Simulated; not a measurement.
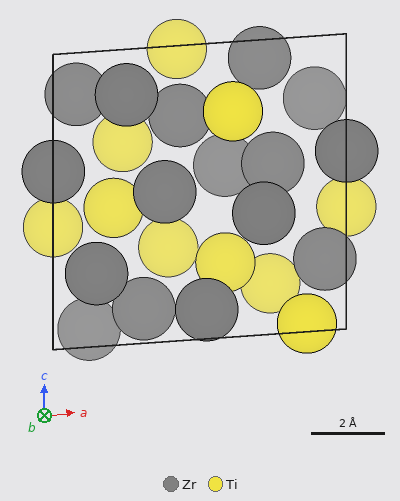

Starting frame of a dynamics run of an amorphous cell of composition Zr5Ti3 (24 atoms in the cell). Style: spheres-only. Shown: the simulation cell, along the b axis.

All numbers below come from DFT PBE, scalar-relativistic, plane waves, PAW.

Input file:
```yaml
crystal:
  lattice:
    - [8.08835, -0.071744, 0.286035]
    - [-0.071744, 7.893933, -0.006835]
    - [0.286035, -0.006835, 8.119792]
  atoms:
    - { symbol: Zr, position: [0.7188840863, 0.0655919424, 0.4118594693] }
    - { symbol: Zr, position: [0.0793061084, 0.444668424, 0.8594316457] }
    - { symbol: Zr, position: [0.8920092371, 0.7971051903, 0.789523042] }
    - { symbol: Zr, position: [0.2506482536, 0.0922702695, 0.845652979] }
    - { symbol: Zr, position: [0.1484303719, 0.0958079257, 0.2476193346] }
    - { symbol: Zr, position: [0.5858175806, 0.7363901387, 0.5841781367] }
    - { symbol: Zr, position: [0.5240496164, 0.1179815523, 0.0989386116] }
    - { symbol: Zr, position: [0.9271215272, 0.4275705039, 0.2423378696] }
    - { symbol: Zr, position: [0.0011854793, 0.1110877087, 0.6031771564] }
    - { symbol: Zr, position: [0.1230168847, 0.7790488879, 0.0612724592] }
    - { symbol: Zr, position: [0.7042021874, 0.444734683, 0.9391918258] }
    - { symbol: Zr, position: [0.3095045818, 0.461001258, 0.1171616057] }
    - { symbol: Zr, position: [0.4332250922, 0.4117922291, 0.7629750314] }
    - { symbol: Zr, position: [0.7495679548, 0.4329380438, 0.5783718976] }
    - { symbol: Zr, position: [0.3810297617, 0.1541667307, 0.5080181263] }
    - { symbol: Ti, position: [0.422042572, 0.7793045102, 0.9890825323] }
    - { symbol: Ti, position: [0.2373623366, 0.7925740866, 0.6868603565] }
    - { symbol: Ti, position: [7.07838e-05, 0.7588601714, 0.4148636299] }
    - { symbol: Ti, position: [0.8658010718, 0.1228434315, 0.0280359267] }
    - { symbol: Ti, position: [0.2066113056, 0.4875949293, 0.4659483072] }
    - { symbol: Ti, position: [0.3929935584, 0.8035116665, 0.3195195274] }
    - { symbol: Ti, position: [0.7406054077, 0.8056728777, 0.172883436] }
    - { symbol: Ti, position: [0.5877265513, 0.4600009436, 0.2543056548] }
    - { symbol: Ti, position: [0.6134115691, 0.0776353966, 0.7644667405] }
  symmetry: { detect: false }
basis:
  ecutwfc: 420
  xc_grid: 1
kpoints:
  mp_grid: { grid: [1, 1, 1], shift: [0.25, 0.25, 0.25] }
hamiltonian:
  xc: pbe
scf:
  occupations: { method: fermi_dirac, width: 0.2568 }
  lower_state_search: "off"
  convergence: { dr2_threshold: 1.0e-05 }
output:
  forces: true
  stress: true
md:
  timestep: 3.0
  n_steps: 44
  ensemble: nvt_langevin
  friction: 0.03
  temperature: 2980.0
  initial_velocities: maxwell_boltzmann
  seed: 49601
```

Launched with:
```bash
dft run input.yaml --threads 2 --pin off --max-ram 5120MiB --backend cpu --events-out ev --progress --plain --runs-dir out
```

### What does the trajectory do?

The mean temperature in the second half is 2859 K (standard deviation 430 K). The potential energy still changes at the end, so equilibrium isn't shown. The potential energy in the second half lies on average 278 meV per atom above the first frame. The mean pressure there is 6.2 GPa. Root-mean-square distances from the starting positions over the second half, with the common drift of all atoms taken out: Ti 0.56 Å, Zr 0.49 Å. The run lasts only 132 fs, too short to tell vibration from diffusion.

Along the run (each row but the first and the last is the mean over the interval that it begins):

| time (fs) | potential energy (meV/atom) | T (K) | p (GPa) |
| --- | --- | --- | --- |
| 0.0 | 0.0 | 2856 | 3.1 |
| 12.0 | 22.9 | 2615 | 3.1 |
| 24.0 | 65.1 | 3154 | 3.8 |
| 36.0 | 124.3 | 2535 | 4.2 |
| 48.0 | 171.6 | 2410 | 4.8 |
| 60.0 | 198.8 | 2843 | 5.5 |
| 72.0 | 223.8 | 3341 | 6.1 |
| 84.0 | 255.2 | 3299 | 6.3 |
| 96.0 | 284.8 | 2834 | 6.2 |
| 108.0 | 319.9 | 2622 | 6.4 |
| 120.0 | 334.2 | 2238 | 6.4 |
| 132.0 | 319.4 | 2609 | 6.5 |

The paths of the atoms:

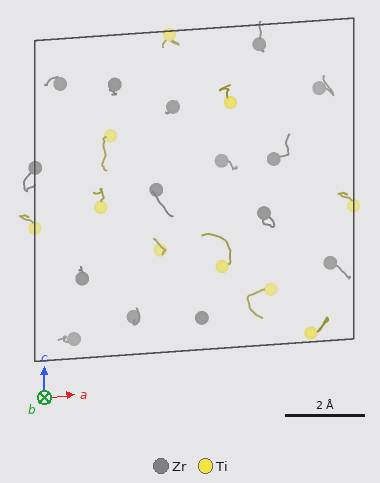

Limits of the set-up: the k-point mesh may be coarse for a cell with partly filled bands; the periodic images lie only 7.9 Å apart, so the values are limited by the cell's size.

The PBE dynamics run behind this (24 atoms in its input) took 6.1 min of wall time on 2 threads of Arm Neoverse V1, with a peak memory of 0.87 GiB. The host was shared with other jobs. The program was a development build.
